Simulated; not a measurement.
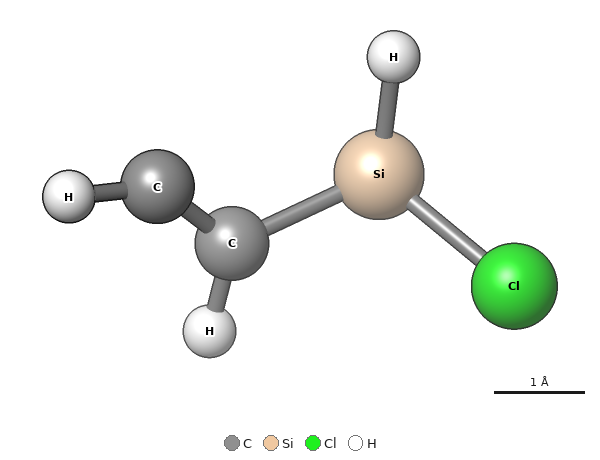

The input geometry (ball-and-stick view, seen at a tilt). Bond lengths as drawn: Cl–Si 2.05 Å, C–C 1.30 Å, C–H 1.08 to 1.10 Å, C–Si 1.85 Å and H–Si 1.47 Å.

**Geometry relaxation of C$_{2}$H$_{3}$ClSi**

The run: geometry relaxation of C$_{2}$H$_{3}$ClSi. Method and program: wB97X-V/def2-SVP, RKS.

Figures and captions count atoms from 1; the log counts them from 0 in places.

### Input file
```yaml
crystal:
  periodic: [false, false, false]
  atoms:
    - {symbol: C, position_ang: [-0.467200, 1.549800, 0.659300]}
    - {symbol: C, position_ang: [-0.193600, 0.279100, 0.737900]}
    - {symbol: Si, position_ang: [0.301600, -0.635800, -0.791100]}
    - {symbol: Cl, position_ang: [2.164100, -1.443500, -0.534600]}
    - {symbol: H, position_ang: [-0.772500, 2.376400, 1.285600]}
    - {symbol: H, position_ang: [-0.249600, -0.262100, 1.689000]}
    - {symbol: H, position_ang: [0.322500, 0.245600, -1.971100]}
basis:
  gaussian:
    orbitals: def2-SVP
magnetization:
  spin_polarized: false
  initial_magnetization: 0
hamiltonian:
  xc: {name: wB97X-V}
relax: {}
```

Launch command:
```bash
dft run run.yaml --threads 1 --pin off --max-ram 3480MiB --events-out events.jsonl --progress --plain --runs-dir runs
```

### What the program printed
```
The last accepted step is kept in runs//last_step.txt (removed where the run ends without a failure and the disk answers)
Functional definition: wB97X-V
  name "wB97X-V"
  parameter omega = 0.3/bohr
  parameter cx = 0.167
  parameter cx1 = 0.603
  parameter cx2 = 1.194
  parameter css0 = 0.556
  parameter css1 = -0.257
  parameter cos0 = 1.219
  parameter cos1 = -1.850
  parameter b = 6.0
  parameter c = 0.01
  exchange = spin_sum(e_x_unif_sr(omega)*poly(b97_u_x, 1 - cx, cx1, cx2)) + cx*exact_x_sr(omega) + exact_x_lr(omega)
  correlation = spin_sum(e_c_pw_same_spin*poly(b97_u_same, css0, css1))
      + integral(e_c_pw_opposite_spin*poly(b97_u_opposite, cos0, cos1)) + vv10(b, c)
841 factors; integrals over basis functions are off by at most 4.4e-4 eV
293 factors; integrals over basis functions are off by at most 4.2e-7 eV
mean field evaluation 1: about -22501.6064 eV, gradient 4.1e1 eV
mean field evaluation 2: about -22491.0921 eV, gradient 6.8e1 eV
mean field evaluation 4: about -22507.3787 eV, gradient 5.9e0 eV
mean field evaluation 8: about -22507.5179 eV, gradient 4.5e-1 eV
mean field evaluation 16: about -22507.5209 eV, gradient 1.4e-3 eV
mean field -22507.52086023 eV, -827.1361354680 hartree, gradient 3.1e-5 eV, S^2 0.000000; 0 other end points of the search recorded, 0 dependent functions left out
the calculation of the forces begins
reference -22507.52085878 eV, -827.1361354147 hartree; 23, 23 occupied and 56, 56 virtual orbitals, 841 factors
relax step   1: F+E_penalty+E_count = -22507.52086023 eV  Δ(F+E_penalty+E_count) = +0.000e0 eV  max|allowed force component| = 2.212e0 eV/Å  Δτ_max = 0.0000 Å  (34 SCF iters, accepted)
these checks for a lower state are left out or cut short: starts, cluster_reference, orbital_swaps, neighbouring_geometries, increment
841 factors; integrals over basis functions are off by at most 4.2e-4 eV
293 factors; integrals over basis functions are off by at most 4.4e-7 eV
mean field -22507.90570509 eV, -827.1502782558 hartree, gradient 1.9e-5 eV, S^2 0.000000; 0 other end points of the search recorded, 0 dependent functions left out
[... from here on the field's lines of each further geometry are left out, up to the last ...]
relax step   2: F+E_penalty+E_count = -22507.90570509 eV  Δ(F+E_penalty+E_count) = -3.848e-1 eV  max|allowed force component| = 1.514e0 eV/Å  Δτ_max = 0.1949 Å  (36 SCF iters, accepted)
relax step   3: F+E_penalty+E_count = -22508.23933562 eV  Δ(F+E_penalty+E_count) = -3.336e-1 eV  max|allowed force component| = 1.171e0 eV/Å  Δτ_max = 0.1946 Å  (36 SCF iters, accepted)
relax step   4: F+E_penalty+E_count = -22508.70153033 eV  Δ(F+E_penalty+E_count) = -4.622e-1 eV  max|allowed force component| = 2.317e0 eV/Å  Δτ_max = 0.1943 Å  (38 SCF iters, accepted)
relax step   5: F+E_penalty+E_count = -22509.33532134 eV  Δ(F+E_penalty+E_count) = -6.338e-1 eV  max|allowed force component| = 2.276e0 eV/Å  Δτ_max = 0.1986 Å  (36 SCF iters, accepted)
relax step   6: F+E_penalty+E_count = -22509.96750110 eV  Δ(F+E_penalty+E_count) = -6.322e-1 eV  max|allowed force component| = 2.467e0 eV/Å  Δτ_max = 0.1947 Å  (34 SCF iters, accepted)
relax step   7: F+E_penalty+E_count = -22510.40548617 eV  Δ(F+E_penalty+E_count) = -4.380e-1 eV  max|allowed force component| = 1.804e0 eV/Å  Δτ_max = 0.2000 Å  (32 SCF iters, accepted)
relax step   8: F+E_penalty+E_count = -22510.63793439 eV  Δ(F+E_penalty+E_count) = -2.324e-1 eV  max|allowed force component| = 1.021e0 eV/Å  Δτ_max = 0.1981 Å  (31 SCF iters, accepted)
relax step   9: F+E_penalty+E_count = -22510.71313247 eV  Δ(F+E_penalty+E_count) = -7.520e-2 eV  max|allowed force component| = 4.991e-1 eV/Å  Δτ_max = 0.1776 Å  (31 SCF iters, accepted)
relax step  10: F+E_penalty+E_count = -22510.71748593 eV  Δ(F+E_penalty+E_count) = -4.353e-3 eV  max|allowed force component| = 4.224e-1 eV/Å  Δτ_max = 0.0783 Å  (29 SCF iters, accepted)
relax step  11: F+E_penalty+E_count = -22510.72273267 eV  Δ(F+E_penalty+E_count) = -5.247e-3 eV  max|allowed force component| = 3.645e-2 eV/Å  Δτ_max = 0.0380 Å  (29 SCF iters, accepted)
relax step  12: F+E_penalty+E_count = -22510.72278466 eV  Δ(F+E_penalty+E_count) = -5.199e-5 eV  max|allowed force component| = 1.490e-2 eV/Å  Δτ_max = 0.0097 Å  (27 SCF iters, accepted)
the calculation of the forces begins
reference -22510.72283590 eV, -827.2538059034 hartree; 23, 23 occupied and 56, 56 virtual orbitals, 841 factors
relax step  13: F+E_penalty+E_count = -22510.72283732 eV  Δ(F+E_penalty+E_count) = -5.266e-5 eV  max|allowed force component| = 3.167e-3 eV/Å  Δτ_max = 0.0062 Å  (26 SCF iters, accepted)
```

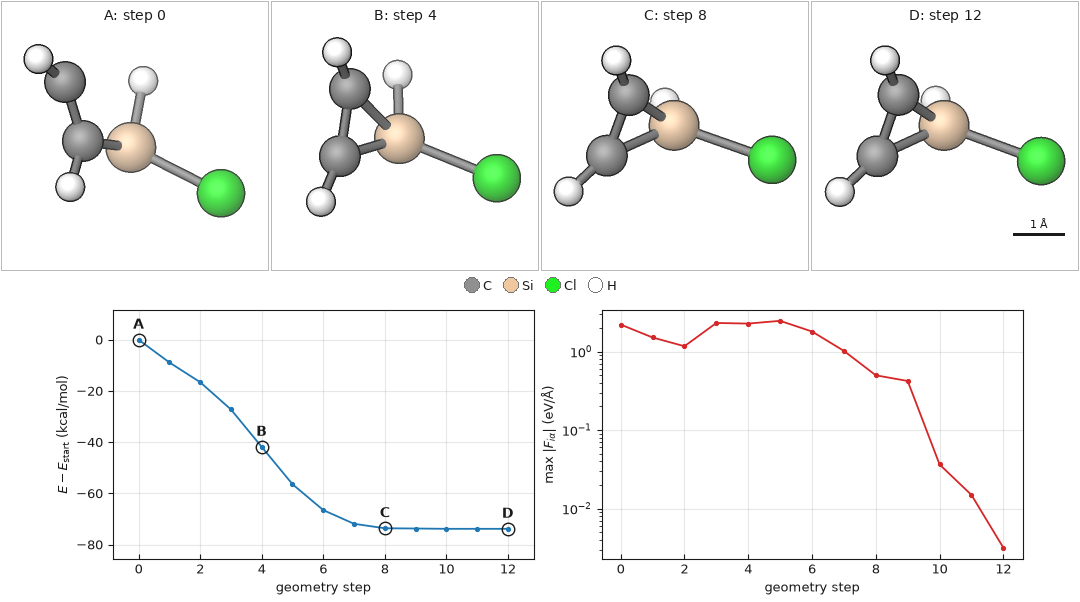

Frames of the relaxation (ball-and-stick view, seen at a tilt) above the curves, on which the letters mark them (the first geometry is step 0 here and step 1 in the log).

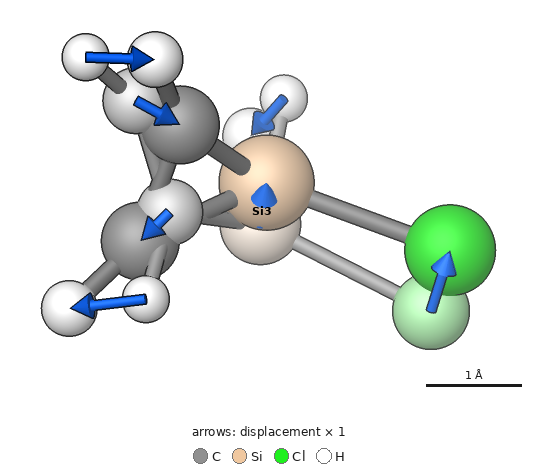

Start (faint) and end (solid) with the displacements as blue arrows, at true length (ball-and-stick view, seen at a tilt). The two geometries are laid on each other by the best rigid fit. After 12 geometry steps the energy has fallen by 73.8 kcal/mol. Largest force component: 2.2 eV/Å at the start, 0.0032 eV/Å at the end. The largest move after the best rigid fit is that of H6, 0.84 Å. Largest moves by element: H 0.84 Å, Cl 0.73 Å, Si 0.66 Å, C 0.54 Å. Distances before and after: C1–Si3 2.733 → 1.798 Å, C2–Si3 1.849 → 1.798 Å, C1–C2 1.302 → 1.350 Å, Si3–Cl4 2.046 → 2.065 Å. New bonds form: C1–Si3 (2.73 → 1.80 Å). Among the angles that change: C1–C2–Si3 119.3° → 68.0°, Si3–C2–H6 119.1° → 157.2°, C2–Si3–H7 111.7° → 125.0°. (Atoms are counted from 1 in the order of the input.)

```
841 factors; integrals over basis functions are off by at most 4.1e-4 eV
293 factors; integrals over basis functions are off by at most 4.0e-7 eV
mean field -22510.72283732 eV, -827.2538059556 hartree, gradient 1.2e-5 eV, S^2 0.000000; 1 other end points of the search recorded, 0 dependent functions left out
the calculation of the forces begins
reference -22510.72283590 eV, -827.2538059034 hartree; 23, 23 occupied and 56, 56 virtual orbitals, 841 factors
Total energy: -22510.72283590 eV, -827.2538059034 hartree
Atom 0 at    -0.012516     1.236781     0.583050 Å, force     0.002771    -0.000654    -0.001430 eV/Å
Atom 1 at    -0.463687     0.016407     0.941662 Å, force    -0.001220    -0.000504     0.001530 eV/Å
Atom 2 at     0.448761    -0.029964    -0.606804 Å, force     0.000920     0.003167    -0.001922 eV/Å
Atom 3 at     2.372358    -0.772202    -0.722454 Å, force    -0.000866    -0.001535     0.001070 eV/Å
Atom 4 at    -0.056737     2.236065     1.027459 Å, force    -0.002311    -0.001070    -0.001528 eV/Å
Atom 5 at    -1.024088    -0.377814     1.795103 Å, force     0.000469    -0.000776     0.002504 eV/Å
Atom 6 at    -0.158790    -0.199774    -1.943015 Å, force     0.000236     0.001373    -0.000224 eV/Å
Dipole moment:    -0.292893     0.135792     0.095288 e Å
```

### Trajectory as extended XYZ (Å, eV, eV/Å), 13 frames, from step=1 to step=13
```
7
Properties=species:S:1:pos:R:3:forces:R:3 step=1 energy=-22507.52086
C    -0.4672    1.5498    0.6593   -0.1889  -2.2125  -1.3335
C    -0.1936    0.2791    0.7379   -0.7873   1.6981   2.1322
Si    0.3016   -0.6358   -0.7911   -0.1415   0.3903  -0.3571
Cl    2.1641   -1.4435   -0.5346    0.5571  -0.2659  -0.0515
H    -0.7725    2.3764    1.2856    0.5364   0.6348  -0.0361
H    -0.2496   -0.2621    1.6890    0.0318  -0.6292   0.0665
H     0.3225    0.2456   -1.9711   -0.0076   0.3844  -0.4205
7
Properties=species:S:1:pos:R:3:forces:R:3 step=2 energy=-22507.90571
C    -0.5975    1.4605    0.6027    0.4352   1.0217  -0.5240
C    -0.2878    0.2237    0.8035   -0.2534  -0.0371   1.5143
Si    0.3231   -0.5873   -0.7727   -0.1737   0.4759   0.0839
Cl    2.2079   -1.4348   -0.5619    0.0236   0.1282  -0.0297
H    -0.6118    2.4341    1.1917    0.0624  -1.2716  -0.8542
H    -0.2493   -0.3043    1.7725    0.0008  -0.4477  -0.2476
H     0.3207    0.3175   -1.9609   -0.0949   0.1306   0.0574
7
Properties=species:S:1:pos:R:3:forces:R:3 step=3 energy=-22508.23934
C    -0.5348    1.4043    0.5294    1.0428   0.1994  -0.2554
C    -0.3178    0.1689    0.8733   -0.5613   0.1658   0.9531
Si    0.3196   -0.5606   -0.7362   -0.1302   0.8197   0.2181
Cl    2.2483   -1.3405   -0.5773   -0.0498   0.1918  -0.0504
H    -0.4927    2.4162    1.0388   -0.1385  -1.1709  -0.6713
H    -0.3587   -0.3765    1.8386   -0.0090  -0.0928  -0.4062
H     0.2415    0.3977   -1.8916   -0.1541  -0.1130   0.2121
7
Properties=species:S:1:pos:R:3:forces:R:3 step=4 energy=-22508.70153
C    -0.3809    1.3407    0.4354    0.8393  -2.3174   0.5896
C    -0.3716    0.1064    0.9501   -0.3082   1.2684  -0.3782
Si    0.3240   -0.4870   -0.6708   -0.0308   1.7183   0.3191
Cl    2.2817   -1.2302   -0.5982   -0.1989   0.2232  -0.0516
H    -0.3971    2.3574    0.8801    0.0373  -0.4577  -0.2780
H    -0.4901   -0.4411    1.9087   -0.1680   0.2594  -0.4012
H     0.1393    0.4632   -1.8303   -0.1706  -0.6942   0.2002
7
Properties=species:S:1:pos:R:3:forces:R:3 step=5 energy=-22509.33532
C    -0.2531    1.2675    0.3918    0.6644  -1.6462   1.4018
C    -0.4146    0.0576    0.9866   -0.3256   0.5121   0.2085
Si    0.3546   -0.3196   -0.5684    0.4927   2.2764  -1.3913
Cl    2.2891   -1.1383   -0.6025   -0.4211   0.2806  -0.0237
H    -0.3071    2.2974    0.7947    0.0217  -0.3734  -0.1378
H    -0.6008   -0.4847    1.9317   -0.4177   0.5301  -0.1549
H     0.0372    0.4296   -1.8589   -0.0145  -1.5796   0.0974
7
Properties=species:S:1:pos:R:3:forces:R:3 step=6 energy=-22509.96750
C    -0.1369    1.2299    0.4341   -0.4900  -0.0774   2.4666
C    -0.4505    0.0317    1.0288    0.9383   0.1451  -1.2605
Si    0.4216   -0.1379   -0.5485   -0.0320   0.4628  -1.7989
Cl    2.2917   -1.0758   -0.6149   -0.3877   0.3808  -0.0537
H    -0.2647    2.2611    0.7944    0.1931  -0.0923  -0.0244
H    -0.7158   -0.4984    1.9565   -0.5540   0.6060  -0.1382
H    -0.0400    0.2989   -1.9754    0.3323  -1.4251   0.8091
7
Properties=species:S:1:pos:R:3:forces:R:3 step=7 energy=-22510.40549
C    -0.0776    1.2299    0.4903   -0.4515  -0.1071   1.7165
C    -0.4528    0.0234    1.0140    0.2888   0.0996  -0.4529
Si    0.4110   -0.1220   -0.5464    0.3187   0.3325  -1.8042
Cl    2.3199   -0.9222   -0.6910   -0.1292   0.0610   0.0987
H    -0.1692    2.2539    0.8762    0.1110  -0.0856  -0.0346
H    -0.8716   -0.4532    1.9170   -0.1591   0.5091  -0.2414
H    -0.0544    0.0997   -1.9852    0.0213  -0.8095   0.7179
7
Properties=species:S:1:pos:R:3:forces:R:3 step=8 energy=-22510.63793
C    -0.0299    1.2490    0.5612   -0.0723  -1.0213   0.0505
C    -0.4480    0.0221    0.9743    0.2404   0.0959  -0.3179
Si    0.4638   -0.0784   -0.6010   -0.6749   0.8319   0.1435
Cl    2.3753   -0.8566   -0.6968   -0.1087   0.0560  -0.0449
H    -0.1277    2.2585    0.9742    0.1102  -0.0018   0.0050
H    -0.9760   -0.4124    1.8505    0.1757   0.3484  -0.4580
H    -0.1521   -0.0726   -1.9874    0.3296  -0.3090   0.6218
7
Properties=species:S:1:pos:R:3:forces:R:3 step=9 energy=-22510.71313
C    -0.0014    1.2370    0.5948    0.1341   0.3923  -0.1423
C    -0.4703    0.0294    0.9426   -0.1076  -0.4991  -0.0224
Si    0.4476   -0.0278   -0.6067    0.1324  -0.0559   0.0633
Cl    2.3941   -0.7432   -0.7305   -0.2297   0.0444   0.0145
H    -0.0273    2.2393    1.0366   -0.0338  -0.0288  -0.0184
H    -1.0554   -0.3873    1.7680    0.0428   0.0763   0.0777
H    -0.1819   -0.2380   -1.9299    0.0617   0.0707   0.0275
7
Properties=species:S:1:pos:R:3:forces:R:3 step=10 energy=-22510.71749
C    -0.0156    1.2420    0.5774   -0.1969  -0.3485   0.1939
C    -0.4561    0.0099    0.9444    0.1486   0.4224  -0.0497
Si    0.4554   -0.0260   -0.6037   -0.0737  -0.0302  -0.0696
Cl    2.3602   -0.8060   -0.7192    0.0738   0.0162  -0.0036
H    -0.0869    2.2448    1.0136    0.0509  -0.0546   0.0028
H    -1.0033   -0.3862    1.8079   -0.0044   0.0325  -0.0796
H    -0.1484   -0.1689   -1.9454    0.0018  -0.0378   0.0058
7
Properties=species:S:1:pos:R:3:forces:R:3 step=11 energy=-22510.72273
C    -0.0119    1.2361    0.5840    0.0237   0.0365  -0.0131
C    -0.4629    0.0165    0.9429   -0.0307  -0.0351   0.0186
Si    0.4498   -0.0319   -0.6055    0.0003   0.0266   0.0052
Cl    2.3741   -0.7715   -0.7266   -0.0036  -0.0035   0.0091
H    -0.0575    2.2367    1.0272   -0.0027  -0.0237  -0.0112
H    -1.0281   -0.3764    1.7944    0.0170   0.0009  -0.0062
H    -0.1583   -0.2000   -1.9415   -0.0040  -0.0015  -0.0024
7
Properties=species:S:1:pos:R:3:forces:R:3 step=12 energy=-22510.72279
C    -0.0133    1.2373    0.5826   -0.0086  -0.0012   0.0031
C    -0.4625    0.0162    0.9415    0.0115   0.0058  -0.0041
Si    0.4495   -0.0279   -0.6076   -0.0108  -0.0149   0.0102
Cl    2.3700   -0.7775   -0.7202    0.0091   0.0043  -0.0039
H    -0.0609    2.2368    1.0259    0.0056   0.0037   0.0049
H    -1.0196   -0.3794    1.7966   -0.0061   0.0028  -0.0042
H    -0.1578   -0.1962   -1.9438   -0.0007  -0.0004  -0.0059
7
Properties=species:S:1:pos:R:3:forces:R:3 step=13 energy=-22510.72284
C    -0.0125    1.2368    0.5830    0.0028  -0.0007  -0.0014
C    -0.4637    0.0164    0.9417   -0.0012  -0.0005   0.0015
Si    0.4488   -0.0300   -0.6068    0.0009   0.0032  -0.0019
Cl    2.3724   -0.7722   -0.7225   -0.0009  -0.0015   0.0011
H    -0.0567    2.2361    1.0275   -0.0023  -0.0011  -0.0015
H    -1.0241   -0.3778    1.7951    0.0005  -0.0008   0.0025
H    -0.1588   -0.1998   -1.9430    0.0002   0.0014  -0.0002
```

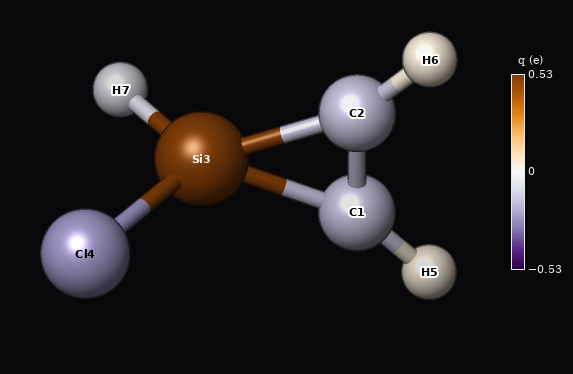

Mulliken charges, as the colour of each atom (ball-and-stick view, seen at a tilt; atoms are numbered from 1 in the order of the input). By element: C −0.14, Si +0.51, Cl −0.26 and H −0.06 to +0.05 e.

### Results in brief

- outcome: converged
- total energy: −827.253806 hartree
- basis functions: 79
- largest force: 0.004 eV/Å
- SCF solution under orbital rotations: stable
- dipole moment: 1.62 D
- hardware: 1 thread of Intel Xeon @ 2.90GHz (Ice Lake), 32 GiB of memory available, shared host
- wall time: 1.9 min
- peak memory: 0.24 GiB
